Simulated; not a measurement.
**Magnetic starts on LiRuSe2 in the alpha-NaFeO2 structure**

Aim: find out whether LiRuSe2 in the alpha-NaFeO2 structure keeps magnetic moments.

Method: PBE with U = 1.9 eV on Ru d, ortho-atomic projectors; plane waves, U on orthogonalised atomic orbitals unless named otherwise, collinear spin, no spin–orbit coupling.

### 1. The structure

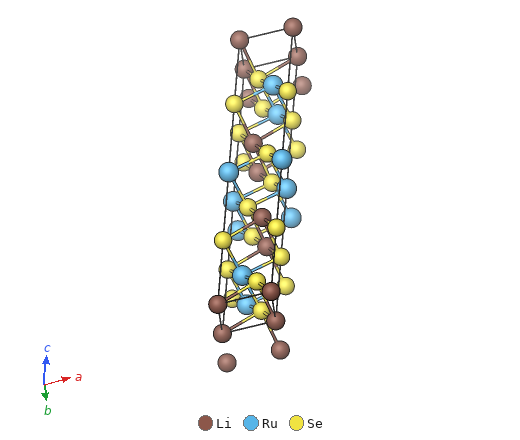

The cell as given, from a free direction (lithium brown, ruthenium blue, selenium yellow). 1×2×1 cells are drawn. This picture shows the conventional cell, with its axes. Bonds to atoms that aren't drawn are left out. Some periodic images of atoms are drawn too.

This cell was built for the study (alpha-NaFeO2 prototype, lattice guessed from radii), not taken from an experiment; the compound need not form in this structure.

The cell was relaxed beforehand under PBE with U = 1.6 eV on Ru d, ortho-atomic projectors, D3(BJ) dispersion, from parallel moments.

### 2. A first run with parallel moments

One run in the crystal's own cell, under PBE with U = 1.9 eV on Ru d, ortho-atomic projectors, shows which elements keep a moment. Transition or f elements with 0.3 μB or more enter the spin model; moments induced on other atoms do not.

input.yaml reads:

```yaml
crystal:
  lattice:
    - [1.862645102, 1.075414234, 5.707464654]
    - [-1.862645102, 1.075414234, 5.707464654]
    - [0.0, -2.150781719, 5.707473462]
  atoms:
    - { symbol: Li, position: [0.0, 0.0, 0.0] }
    - { symbol: Ru, position: [0.5, 0.5, 0.5], spin: 2.0 }
    - { symbol: Se, position: [0.242061501, 0.242061501, 0.242061501] }
    - { symbol: Se, position: [0.757938499, 0.757938499, 0.757938499] }
magnetization:
  spin_polarized: true
kpoints:
  mp_grid: { grid: [8, 8, 8] }
hamiltonian:
  xc: pbe
  hubbard:
    sites: [{ species: Ru, l: d, u_eff: 1.9 }]
    projectors: ortho-atomic
scf:
  occupations: { method: fermi_dirac, width: 0.05 }
output:
  eigenvalues: true
```

Run with:

```
dft run input.yaml --threads 4 --pin off --max-ram 8192MiB --backend cpu --events-out ev --progress --plain --runs-dir out
```

Numbers of over 12 decimals in the logs are rounded to 6 here.

The program printed:

```text
basis.fft_grid_basis auto: the FFT boxes are laid along the combinations [[1, 0, -1], [0, 1, -1], [0, 0, 1]] of the cell's own vectors, 3.725, 3.725 and 6.099 Å long. The dense box has 25×25×45 points. Along the cell's own vectors, as sized, it would have 45×45×45, 3.24 times as many. Of the 12 symmetry operations that the crystal satisfies within crystal.symmetry.tolerance (time reversal apart; of a slab, those that [...]
Engine: dft, aarch64-unknown-linux-gnu
Pseudopotentials: kind: paw
Pseudopotential: Li, paw, valence charge 3, recommended cutoff 420 eV (normal), Li.paw
Pseudopotential: Ru, paw, valence charge 16, recommended cutoff 420 eV (normal), Ru.paw
Pseudopotential: Se, paw, valence charge 16, recommended cutoff 420 eV (normal), Se.paw
Functional definition: PBE
  parameter kappa = 0.804
  parameter beta = 0.066725
  exchange = pbe_x(kappa = kappa, mu = beta*pi^2/3)
  correlation = pbe_c(beta = beta)
Crystal: 4 atoms, lattice volume = 68.595 Å³
Basis set: ecut = 420 eV, 1357 PW (Γ), FFT grids on a1−a3, a2−a3, a3
Bands: 32, of which v1, the nominal top of the filled ones, is band 26 counted from 1 (25 counted from 0)
Symmetry: 12 space group operations
Space group: R-3m (ITA 166), of the structure as read, at distance tolerance 4.1e-5 Å
Magnetic group: BNS 166.97 (UNI 1327), of the structure as read, at distance tolerance 4.1e-5 Å
k-points: 65 of 512
Non-local potential: Li, projectors of the file, l = 0: 3, l = 1: 2, l = 2: 1
Non-local potential: Ru, projectors of the file, l = 0: 3, l = 1: 2, l = 2: 2, l = 3: 1
Non-local potential: Se, projectors of the file, l = 0: 2, l = 1: 2, l = 2: 3, l = 3: 1
PAW form: soft (Blöchl's): semilocal exchange-correlation on the pseudo side does not see the compensation charge
PAW one-centre angular grid: Li, 110 points (default); XC on 64 Gauss nodes
PAW one-centre angular grid: Ru, 590 points (default); XC on 64 Gauss nodes
PAW one-centre angular grid: Se, 590 points (default); XC on 64 Gauss nodes
Initial density: superposition of atomic densities (chi_scale 0.1, normalization cell, long waves kept (reshape's long-wave potential 0.00 eV rms))
Starting moments: Σ|m| = 2 μB on 1 of 4 sites
Initial wavefunctions: pseudopotential atomic-orbital guess
Functional: x = pbe(κ = 0.804, μ = 0.219515), c = pbe(β = 0.066725)
iter 1 solved again at ethr=1.06e-3 eV; its pass at ethr=3.10e-3 eV (dr2=5.39e-1 eV) is discarded
SCF iter   1: F=—  HF=-17021.264821 eV  |F-HF|=—  |Δ(HF+E_count)|=         —  Δρ=3.96e-2 (↑3.72e-2 ↓3.96e-2)  dr2=5.40e-1  dr2_m=6.15e-1  M=1.003 μB ∫|m|=1.186 μB  β_m=0.30  ethr=1.06e-3  ⟨swp⟩=1.0  Hψ=20612  notcnv=0
[...]
SCF iter  25: F=-17021.821998 eV  HF=-17021.821998 eV  |F-HF|=8.40e-10  |Δ(HF+E_count)|=  2.36e-10  Δρ=5.25e-7 (↑5.25e-7 ↓3.76e-7)  dr2=9.80e-10  dr2_m=1.17e-11  M=0.000 μB ∫|m|=0.000 μB  ethr=3.26e-12  ⟨swp⟩=1.1  Hψ=12134  notcnv=0
SCF 1 converged in 25 iterations: F = -17021.821998 eV  dr2 = 9.80e-10
[...]
Starting moments: Σ|m| = 2 μB on 1 of 4 sites; this step starts from the density that it was given
[...]
spin=Collinear: Kerker preconditioning applied to the charge; magnetization (m = ρ↑ − ρ↓) channel mixes plain (no charge-response kernel on spin).
[...]
an SCF along what the orbitals of the run's state read of its open shells (or to have them read: on a GPU, or by another smearing), with the run's symmetry operations kept, reached no lower state that the run goes on to. This is no proof of a minimum
WARN: the starting moments were not kept: the SCF closed with an absolute magnetisation of 2.2e-4 μB, where they sum to 2 μB in size (1 site). That is at most 0.1 of that sum. Measured as dr2_m measures the in/out step, that magnetisation stands 1.4e-8 eV from none, at or under the dr2_threshold of 1.0e-7 eV: it is no larger than a step whose dr2_m would equal this threshold. The system may hold no moment; this SCF s [...]
SCF converged after 25 iterations
Magnetization: 0.0002 μB (25.5001 up, 25.4999 down)
Absolute magnetization: 0.0002 μB (∫|ρ↑−ρ↓|, with the PAW one-centre terms)
Spin contamination: 0.0000 ħ² per cell (⟨S²⟩ above its minimum at these occupations)
Per-site moments (μB) at R_I (Å): [(2.1519904411323153e-6, 1.096680), (0.000145115, 1.034747), (1.642467598763871e-5, 1.034747), (1.6424675987827567e-5, 1.034747)]
Free energy (F): -17021.821998 eV
Harris-Foulkes:  -17021.821998 eV  (|F-HF|=8.40e-10)
Internal energy: -17021.795095 eV  (E = F + TS)
E sigma→0 (E₀):  -17021.808547 eV
Entropy (-TS):   -0.026902 eV (-6.726 meV/atom)
Fermi energy:    11.149529 eV
--- Per-component energies (eV) ---
  E_band       = -963.162104
  E_kinetic    = 778.636578
  E_local      = -6972.856541  (includes V_loc(G=0)·N_el)
  E_nonlocal   = -877.400178
  E_hartree    = 3181.702812
  E_xc         = -410.932118
  E_vxc        = -451.186738  (∫ρ·V_xc dr)
  E_hubbard    = 1.498465  (on-site DFT+U / exact-exchange correction)
  E_vhub       = -3.989147  (the Hubbard potential's part of the band-sum identity)
  E_paw        = -7306.665783  (= ΣΔE_a)
  E_vpaw       = 200.228641  (= ΣTr[D̂ρ^β])
  E_aug_tail   = -0.001357  (compensation charges beyond the density's cutoff)
  E_ewald      = -5415.776974
  E_smearing   = -0.026902  (= −TS)
  E_closure    = 0.000000  (closes the sum)
  Σ components = -17021.821998   (vs F -17021.821998, Δ=0.00e0)
--- Band table (eV; the first three rows and the last of 130) ---
  k-point 0 ↑: bands = [... 22 lower, 10.7913, 10.8085, 10.8085, 11.1677, 14.2682, 14.2682, 15.4980, 16.2009, ... 2 higher]
  k-point 1 ↑: bands = [... 22 lower, 10.3024, 10.9937, 11.0935, 11.3245, 13.2534, 13.9179, 16.3483, 16.9580, ... 2 higher]
  k-point 2 ↑: bands = [... 22 lower, 9.7842, 10.4451, 11.1766, 11.3081, 13.2344, 13.5131, 16.4459, 18.1312, ... 2 higher]
  k-point 64 ↓: bands = [... 22 lower, 9.6007, 10.6135, 10.6135, 11.1446, 14.2619, 14.2619, 16.4452, 17.0527, ... 2 higher]
Occupation matrices written to <dir>
```

The job ended after 35 s (4 threads of Arm Neoverse V1, shared host; peak memory 1.1 GiB; 2.3 min of CPU time).

No atom keeps a moment above 0.05 μB.

The run ends non-magnetic; no element reaches 0.3 μB.

### 3. Parallel start

The parallel start is run again with a narrower occupation width, which is kinder to small moments.

input.yaml, as its differences from that of step 2:

```diff
@@ -20,3 +20,3 @@
 scf:
-  occupations: { method: fermi_dirac, width: 0.05 }
+  occupations: { method: fermi_dirac, width: 0.04 }
 output:
```

The program printed:

```text
[...]
Crystal: 4 atoms, lattice volume = 68.595 Å³
Basis set: ecut = 420 eV, 1357 PW (Γ), FFT grids on a1−a3, a2−a3, a3
Bands: 32, of which v1, the nominal top of the filled ones, is band 26 counted from 1 (25 counted from 0)
[... 1 set-up line left out ...]
[...]
k-points: 65 of 512
[...]
Starting moments: Σ|m| = 2 μB on 1 of 4 sites
[...]
SCF iter  28: F=-17021.817113 eV  HF=-17021.817113 eV  |F-HF|=3.64e-12  |Δ(HF+E_count)|=   5.01e-9  Δρ=2.73e-7 (↑2.73e-7 ↓2.55e-7)  dr2=2.80e-11  dr2_m=3.74e-11  M=-0.005 μB ∫|m|=0.005 μB  ethr=2.07e-12  ⟨swp⟩=2.0  Hψ=20106  notcnv=0
SCF 1 converged in 28 iterations: F = -17021.817113 eV  dr2 = 2.80e-11
[...]
SCF converged after 28 iterations
Magnetization: -0.0047 μB (25.4977 up, 25.5023 down)
Absolute magnetization: 0.0048 μB (∫|ρ↑−ρ↓|, with the PAW one-centre terms)
[...]
Per-site moments (μB) at R_I (Å): [(-4.851812211608703e-5, 1.096680), (-0.00300284, 1.034747), (-0.000372253, 1.034747), (-0.000372253, 1.034747)]
Free energy (F): -17021.817113 eV
[...]
Internal energy: -17021.799551 eV  (E = F + TS)
E sigma→0 (E₀):  -17021.808332 eV
Entropy (-TS):   -0.017562 eV (-4.391 meV/atom)
Fermi energy:    11.141877 eV
[...]
--- Band table (eV; the first three rows and the last of 130) ---
  k-point 0 ↑: bands = [... 22 lower, 10.7935, 10.8087, 10.8087, 11.1676, 14.2691, 14.2691, 15.4980, 16.2010, ... 2 higher]
  k-point 1 ↑: bands = [... 22 lower, 10.3039, 10.9948, 11.0943, 11.3251, 13.2543, 13.9188, 16.3485, 16.9581, ... 2 higher]
  k-point 2 ↑: bands = [... 22 lower, 9.7851, 10.4463, 11.1780, 11.3098, 13.2354, 13.5138, 16.4462, 18.1313, ... 2 higher]
  k-point 64 ↓: bands = [... 22 lower, 9.5987, 10.6132, 10.6132, 11.1429, 14.2615, 14.2615, 16.4451, 17.0525, ... 2 higher]
Occupation matrices written to <dir>
```

Wall time 45 s (4 threads); peak memory 1.1 GiB; 2.9 min of CPU time.

No atom keeps a moment above 0.05 μB.

The run ends non-magnetic.

### 4. Compensated q=(0,1/2,1/2) +− start

Some crystals lose a parallel moment but keep an opposed one, so this pattern is tried.

input.yaml, the sections that differ from step 3:

```yaml
crystal:
  lattice:
    - [1.862645102, 1.075414234, 5.707464654]
    - [-3.725290204, 2.150828468, 11.414929308]
    - [-1.862645102, -1.075367485, 11.414938116]
  atoms:
    - { symbol: Li, position: [0.0, 0.0, 0.0] }
    - { symbol: Li, position: [0.0, 0.5, 0.0] }
    - { symbol: Ru, position: [0.5, 0.0, 0.5], spin: 2.0 }
    - { symbol: Ru, position: [0.5, 0.5, 0.5], spin: -2.0 }
    - { symbol: Se, position: [0.242061501, 0.0, 0.242061501] }
    - { symbol: Se, position: [0.242061501, 0.5, 0.242061501] }
    - { symbol: Se, position: [0.757938499, 0.0, 0.757938499] }
    - { symbol: Se, position: [0.757938499, 0.5, 0.757938499] }
output:
  eigenvalues: true
  write_density: true
  write_potential: true
  elf: true
  volumetric_format: npy
# magnetization, kpoints, hamiltonian, scf: as in step 3
```

The program printed:

```text
basis.fft_grid_basis auto: the FFT boxes are laid along the combinations [[1, 0, 0], [-2, 1, 0], [0, -1, 1]] of the cell's own vectors, 6.099, 7.451 and 3.725 Å long. The dense box has 45×50×25 points. Along the cell's own vectors, as sized, it would have 45×90×80, 5.76 times as many. basis.fft_grid_basis: typed keeps the cell's own vectors: state it where this run's energies or levels are differenced outside the eng [...]
[... 2 set-up lines left out ...]
[...]
Starting moments: Σ|m| = 4 μB on 2 of 8 sites; this step starts from the density that it was given
[...]
the translation (0, 0.5, 0) carries every atom to within crystal.symmetry.tolerance of an atom of its element with the starting moment reversed, but both spin channels are solved: the run starts from a saved state that isn't shown to keep it, or this solve from the single point that its walk made first
[...]
spin=Collinear: Kerker preconditioning applied to the charge; magnetization (m = ρ↑ − ρ↓) channel mixes plain (no charge-response kernel on spin).
[...]
```

Run time: 8.7 min. Hardware: 4 threads; peak memory 7.1 GiB.

The run was stopped unfinished when the time set aside for it ran out, so what it printed is not taken as a result.

### 5. Compensated q=(0,0,1/2) +− start

Some crystals lose a parallel moment but keep an opposed one, so this pattern is tried.

input.yaml, the sections that differ from step 4:

```yaml
crystal:
  lattice:
    - [1.862645102, 1.075414234, 5.707464654]
    - [-1.862645102, 1.075414234, 5.707464654]
    - [0.0, -4.301563438, 11.414946924]
  atoms:
    - { symbol: Li, position: [0.0, 0.0, 0.0] }
    - { symbol: Li, position: [0.0, 0.0, 0.5] }
    - { symbol: Ru, position: [0.5, 0.5, 0.25], spin: 2.0 }
    - { symbol: Ru, position: [0.5, 0.5, 0.75], spin: -2.0 }
    - { symbol: Se, position: [0.242061501, 0.242061501, 0.1210307505] }
    - { symbol: Se, position: [0.242061501, 0.242061501, 0.6210307505] }
    - { symbol: Se, position: [0.757938499, 0.757938499, 0.3789692495] }
    - { symbol: Se, position: [0.757938499, 0.757938499, 0.8789692495] }
kpoints:
  mp_grid: { grid: [8, 8, 4] }
output:
  eigenvalues: true
# magnetization, hamiltonian, scf: as in step 4
```

The program printed:

```text
[...]
Crystal: 8 atoms, lattice volume = 137.191 Å³
Basis set: ecut = 420 eV, 2707 PW (Γ)
Bands: 64, of which v1, the nominal top of the filled ones, is band 51 counted from 1 (50 counted from 0)
Symmetry: 4 space group operations
[...]
k-points: 78 of 256
[...]
Starting moments: Σ|m| = 4 μB on 2 of 8 sites
[...]
k-point 1 ↑: bands = [... 47 lower, 10.6916, 10.9390, 11.0587, 11.1073, 11.3351, 13.2470, 13.4509, 13.5017, ... 9 higher]
  k-point 2 ↑: bands = [... 47 lower, 10.4836, 11.0984, 11.2229, 11.2634, 11.3907, 13.2026, 13.2566, 13.4839, ... 9 higher]
  k-point 77 ↓: bands = [... 47 lower, 10.0477, 10.7773, 10.9685, 11.3494, 11.5109, 13.1193, 13.1795, 14.1120, ... 9 higher]
Occupation matrices written to <dir>
[key lines of the parts left out:]
SCF converged after 25 iterations
Magnetization: 0.0000 μB (51.0000 up, 51.0000 down)
Free energy (F): -34043.634890 eV
Fermi energy:    11.151017 eV
```

The job ended after 34 s (4 threads; peak memory 1.4 GiB; 2.3 min of CPU time).

Spin moment in the sphere by atom:

```csv
atom,spin moment in the sphere (μB)
Li1,0.000
Li2,0.000
Ru3,0.167
Ru4,-0.167
Se5,0.003
Se6,-0.003
Se7,0.003
Se8,-0.003
```

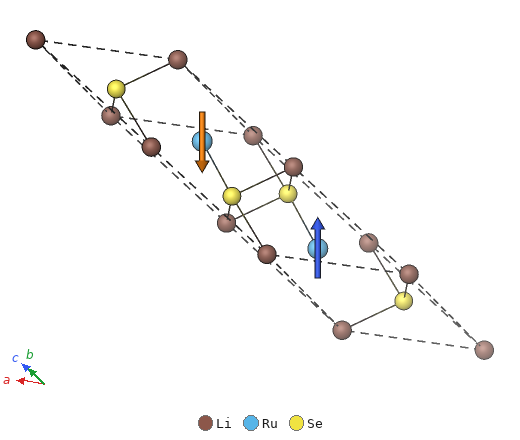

Spin moment in the sphere as arrows, the longest 0.167 μB. Up and down stand for the sign. Arrows give size and sign along the axis of quantisation, drawn up and down the page. The two directions have two colours. Bonds to atoms that aren't drawn are left out. Some periodic images of atoms are drawn too.

The run ends antiferromagnetic.

### 6. Outcome

```
start “parallel +”                 : non-magnetic, largest moment 0.003 μB, 0.2 meV an atom
start “compensated q=(0,0,1/2) +−” : antiferromagnetic, largest moment 0.167 μB, 0.0 meV an atom
```

**Reading.** LiRuSe2 in the alpha-NaFeO2 structure kept no moment of 0.3 μB in the first parallel run. Of the further starts the lowest ends antiferromagnetic, with moments up to 0.17 μB. Moments of this size hang on the mesh and the occupation width. Energies are taken at zero occupation width, and those of different cells carry their own mesh errors. The cell was built from a prototype and relaxed; a distortion that needs a larger cell, or another structure that the compound may prefer, is not captured.

[Logs and program files are shortened in this print: banners, set-up blocks, solver, clock and traceback lines can be left out without a mark of their own.]

[Logs are printed without paths, hosts, clocks, repeated set-up lines and the standing remarks that a program may print on its own settings, such as how far it seeks lower states.]

[Hosts, paths, dates, database ids (printed as entryN), source tags and the programs' standing remarks are cut or masked in the printed files.]

[Where a cell is said to come from a database of computed structures, the database is the Materials Project.]
